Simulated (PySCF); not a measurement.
# C8H13O2 radical: open-shell or spin-flip excitations

Aim: compute the open-shell or spin-flip excitations of C8H13O2 radical (`C=C(C([O])=O)C(CC)CC`).

Computed with PySCF 2.14.0 and routines of our own; the level stands in each step. Atoms count from 0.

### Step 1. The starting structure

23 atoms, charge 0, multiplicity 2; geometry from: GFN2-xTB.

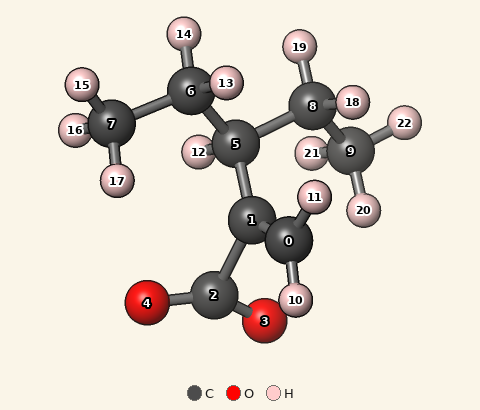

The starting geometry (carbon dark grey, oxygen red, hydrogen pink).

### Step 2. Open-shell or spin-flip excitations: unrestricted TDDFT PBE0/def2-SVP

What the job is given:

```
{"job": {"kind": "uabs", "xc": "PBE0", "basis": "def2-SVP", "nstates": 10, "tda": false}, "charge": 0, "multiplicity": 2}
C     -1.799902    -0.272144     1.077345
C     -0.987484    -0.306959     0.055270
C     -1.655024    -0.945954    -1.360131
O     -1.557996    -2.138277    -1.309212
O     -2.048604    -0.036427    -2.031114
C      0.421891     0.111410    -0.131280
C      0.574736     1.606413     0.210414
C     -0.233065     2.502164    -0.718814
C      1.348489    -0.768227     0.728406
C      1.379301    -2.213733     0.250712
H     -2.813129    -0.633881     1.036683
H     -1.483266     0.132658     2.029671
H      0.710125    -0.020010    -1.180112
H      0.268052     1.769775     1.245275
H      1.633543     1.861658     0.129664
H     -0.094105     3.545982    -0.447702
H      0.083826     2.368973    -1.750462
H     -1.292422     2.266524    -0.660333
H      1.016792    -0.727223     1.767525
H      2.355631    -0.348542     0.679701
H      0.386565    -2.654228     0.283253
H      1.740167    -2.268679    -0.773837
H      2.041129    -2.804287     0.879155
```

Method: unrestricted TDDFT PBE0/def2-SVP, vertical, gas phase, core orbitals frozen in the response.

The run is started by

```console
OMP_NUM_THREADS=1 python excited_run.py task.json out
```

This one command runs all jobs of the session in turn.

The log of the run:

```text
coarse grid: 18920 points
cycle   1  E = -461.8834042796  dE =  1.348e+00  |g| = 6.960e-01  |ddm| = 3.509e+00
cycle   2  E = -461.5600982593  dE =  3.233e-01  |g| = 1.176e+00  |ddm| = 1.431e+00
cycle   3  E = -462.0806397096  dE = -5.205e-01  |g| = 1.143e-01  |ddm| = 9.594e-01
cycle   4  E = -462.0864700835  dE = -5.830e-03  |g| = 5.744e-02  |ddm| = 1.937e-01
cycle   5  E = -462.0878143695  dE = -1.344e-03  |g| = 3.155e-02  |ddm| = 7.568e-02
cycle   6  E = -462.0882009437  dE = -3.866e-04  |g| = 1.441e-02  |ddm| = 3.315e-02
cycle   7  E = -462.0882827484  dE = -8.180e-05  |g| = 7.510e-03  |ddm| = 1.654e-02
cycle   8  E = -462.0883215319  dE = -3.878e-05  |g| = 2.138e-03  |ddm| = 1.041e-02
cycle   9  E = -462.0883286766  dE = -7.145e-06  |g| = 9.567e-04  |ddm| = 5.424e-03
final grid: 181920 points
cycle  10  E = -462.1698187174  dE = -5.635e-05  |g| = 8.923e-03  |ddm| = 3.991e-02
cycle  11  E = -462.1697757309  dE =  4.299e-05  |g| = 1.375e-02  |ddm| = 2.002e-02
cycle  12  E = -462.1698551560  dE = -7.943e-05  |g| = 1.864e-03  |ddm| = 1.238e-02
cycle  13  E = -462.1698567047  dE = -1.549e-06  |g| = 6.496e-04  |ddm| = 1.852e-03
cycle  14  E = -462.1698569525  dE = -2.478e-07  |g| = 4.843e-04  |ddm| = 8.934e-04
cycle  15  E = -462.1698572247  dE = -2.722e-07  |g| = 2.227e-04  |ddm| = 8.719e-04
cycle  16  E = -462.1698573575  dE = -1.327e-07  |g| = 1.560e-04  |ddm| = 7.904e-04
cycle  17  E = -462.1698574204  dE = -6.289e-08  |g| = 5.078e-05  |ddm| = 7.215e-04
cycle  18  E = -462.1698574257  dE = -5.328e-09  |g| = 2.317e-05  |ddm| = 2.213e-04
cycle  19  E = -462.1698574262  dE = -4.629e-10  |g| = 1.227e-05  |ddm| = 4.714e-05
converged SCF energy = -462.1698574262

Static polarisability (au): isotropic 93.516, principal 86.690 94.710 99.147

<S^2> of the reference = 0.7599 (exact 0.7500)

Excitations
state   eV       nm        f      <S^2>   main configurations
  1   1.2038   1029.9   0.00282   0.763   Hb->Lb 0.98
  2   2.0661    600.1   0.00041   0.772   H-2b->Lb 0.78, H-1b->Lb 0.21
  3   2.5827    480.1   0.00728   0.771   H-1b->Lb 0.69, H-2b->Lb 0.18
  4   3.9367    314.9   0.00342   0.769   H-4b->Lb 0.41, H-3b->Lb 0.36, H-5b->Lb 0.11
  5   4.0147    308.8   0.03156   1.438   H-3b->Lb 0.36, H-4b->Lb 0.20, H-1a->La 0.15, Hb->L+1b 0.12
  6   4.0503    306.1   0.00816   2.058   H-1a->La 0.28, Hb->L+1b 0.26, H-3b->Lb 0.23, H-4b->Lb 0.11
  7   4.1118    301.5   0.01022   0.808   H-6b->Lb 0.73, H-4b->Lb 0.12, H-5b->Lb 0.09
  8   4.2734    290.1   0.00399   0.764   H-5b->Lb 0.76, H-6b->Lb 0.15
  9   4.7670    260.1   0.00357   0.763   H-7b->Lb 0.99
 10   5.2694    235.3   0.00472   0.765   H-8b->Lb 0.86, H-9b->Lb 0.08
```

Run time: 6 min. Hardware: 1 thread of Intel Xeon at 2.50GHz, shared host; peak memory 0.89 GiB.

In short:

| quantity | value |
| --- | --- |
| ⟨S²⟩ | 0.760 |

Löwdin spin populations:

C0 -0.05; C1 0.36; C2 0.04; O3 0.28; O4 0.26; C5 0.02; C6 0.01; C7 0.00; C8 0.01; C9 0.00; H10 0.01; H11 0.03; H12 0.01; H13 0.00; H14 0.00; H15 0.00; H16 0.00; H17 0.00; H18 0.00; H19 0.00; H20 0.00; H21 0.00; H22 0.00

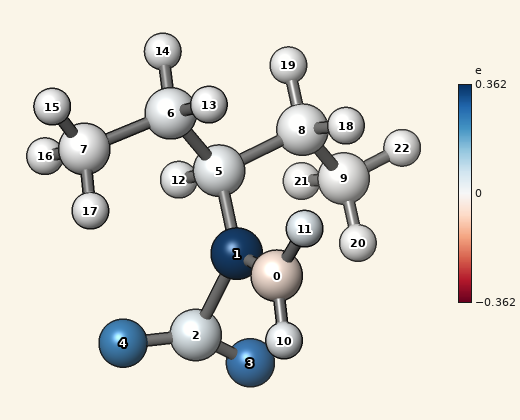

Löwdin spin populations, as colours on the atoms.

### Step 3. Open-shell or spin-flip excitations: unrestricted TDA PBE0/pcseg-1

Settings changed since step 2:

```diff
@@ -1,2 +1,2 @@
-{"job": {"kind": "uabs", "xc": "PBE0", "basis": "def2-SVP", "nstates": 10, "tda": false}, "charge": 0, "multiplicity": 2}
+{"job": {"kind": "uabs", "xc": "PBE0", "basis": "pcseg-1", "nstates": 6, "tda": true}, "charge": 0, "multiplicity": 2}
 C     -1.799902    -0.272144     1.077345
```

With the program's defaults for keys left out, this is: unrestricted TDA PBE0/pcseg-1, vertical, gas phase, core orbitals frozen in the response.

The log of the run:

```text
coarse grid: 18920 points
cycle   1  E = -462.1514888507  dE =  1.410e+00  |g| = 6.521e-01  |ddm| = 3.367e+00
cycle   2  E = -461.8666507194  dE =  2.848e-01  |g| = 1.110e+00  |ddm| = 1.277e+00
cycle   3  E = -462.3254446428  dE = -4.588e-01  |g| = 1.066e-01  |ddm| = 8.486e-01
cycle   4  E = -462.3305270198  dE = -5.082e-03  |g| = 5.286e-02  |ddm| = 1.683e-01
cycle   5  E = -462.3317006509  dE = -1.174e-03  |g| = 2.763e-02  |ddm| = 6.881e-02
cycle   6  E = -462.3319975285  dE = -2.969e-04  |g| = 1.300e-02  |ddm| = 3.000e-02
cycle   7  E = -462.3320622785  dE = -6.475e-05  |g| = 7.313e-03  |ddm| = 1.558e-02
cycle   8  E = -462.3320969645  dE = -3.469e-05  |g| = 1.959e-03  |ddm| = 9.877e-03
cycle   9  E = -462.3321029987  dE = -6.034e-06  |g| = 9.120e-04  |ddm| = 5.201e-03
final grid: 181920 points
cycle  10  E = -462.4153386174  dE = -5.357e-05  |g| = 9.123e-03  |ddm| = 3.200e-02
cycle  11  E = -462.4152916328  dE =  4.698e-05  |g| = 1.425e-02  |ddm| = 1.904e-02
cycle  12  E = -462.4153762204  dE = -8.459e-05  |g| = 1.921e-03  |ddm| = 1.208e-02
cycle  13  E = -462.4153778140  dE = -1.594e-06  |g| = 6.617e-04  |ddm| = 1.850e-03
cycle  14  E = -462.4153780466  dE = -2.326e-07  |g| = 4.517e-04  |ddm| = 8.754e-04
cycle  15  E = -462.4153782730  dE = -2.264e-07  |g| = 2.094e-04  |ddm| = 8.080e-04
cycle  16  E = -462.4153783846  dE = -1.116e-07  |g| = 1.462e-04  |ddm| = 7.423e-04
cycle  17  E = -462.4153784385  dE = -5.395e-08  |g| = 4.969e-05  |ddm| = 6.838e-04
cycle  18  E = -462.4153784434  dE = -4.812e-09  |g| = 2.211e-05  |ddm| = 2.133e-04
cycle  19  E = -462.4153784438  dE = -4.280e-10  |g| = 1.121e-05  |ddm| = 4.732e-05
converged SCF energy = -462.4153784438

Static polarisability (au): isotropic 96.073, principal 88.601 97.817 101.802

<S^2> of the reference = 0.7593 (exact 0.7500)

Excitations
state   eV       nm        f      <S^2>   main configurations
  1   1.3271    934.2   0.00354   0.761   Hb->Lb 0.96
  2   2.1777    569.3   0.00057   0.769   H-2b->Lb 0.83, H-1b->Lb 0.15
  3   2.6699    464.4   0.01206   0.769   H-1b->Lb 0.72, H-2b->Lb 0.13
  4   3.8395    322.9   0.00163   0.764   H-4b->Lb 0.47, H-3b->Lb 0.30, H-1b->Lb 0.09, H-5b->Lb 0.08
  5   3.9777    311.7   0.03193   0.764   H-3b->Lb 0.63, H-4b->Lb 0.35
  6   4.0516    306.0   0.02869   0.765   H-6b->Lb 0.78, H-5b->Lb 0.11
```

Run time: 3.9 min. Hardware: 1 thread of Intel Xeon at 2.50GHz, shared host; peak memory 0.86 GiB.

From this job:

| quantity | value |
| --- | --- |
| ⟨S²⟩ | 0.759 |

### Step 4. Outcome

| quantity | value |
| --- | --- |
| lowest and brightest state of nearly pure spin, of 10 (step 2, unrestricted TDDFT PBE0/def2-SVP) | 1.20 eV; 4.11 eV, f = 0.010 |
| lowest and brightest state of nearly pure spin, of 6 (step 3, unrestricted TDA PBE0/pcseg-1) | 1.33 eV; 3.98 eV, f = 0.032 |

States whose ⟨S²⟩ lies well above the reference's are mixtures of spin states, an artefact of the unrestricted response, and are left out of the summary. The lowest state of nearly pure spin runs from 1.20 to 1.33 eV over the runs.
